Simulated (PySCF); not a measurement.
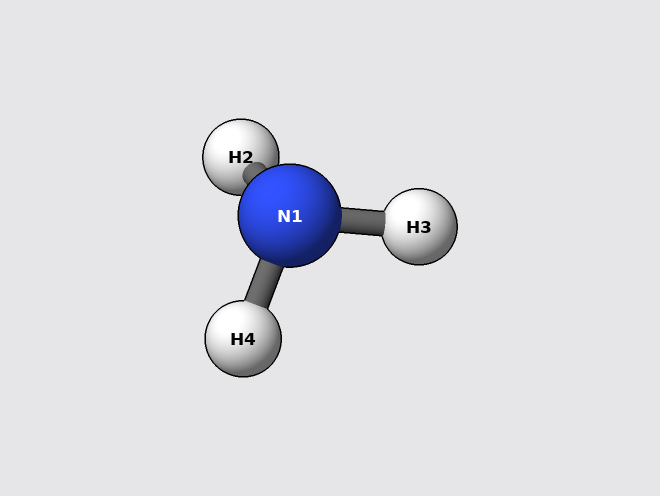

Computed geometry: PBE0-D3(BJ)/def2-SVP optimisation. No frequency run is at hand to confirm it as a minimum. Properties computed with GIAO PBE0/pcSseg-3 NMR shielding, non-relativistic, gas phase (PySCF 2.14.0). Principal shieldings σ11 ≤ σ22 ≤ σ33, span Ω = σ33 − σ11, skew κ = 3(σiso − σ22)/Ω.

Give the shielding tensors of the N atoms.

```json
{"atom": "N1", "σ11": "230.6", "σ22": "274.7", "σ33": "274.7", "σiso": "260.0", "Ω": "44.1", "κ": "−1.00"}
```

Shieldings and span in ppm.

Timing: the PBE0/pcSseg-3 NMR shielding run behind this (4 atoms in its input) needed 2.8 s on one thread (processor not recorded).
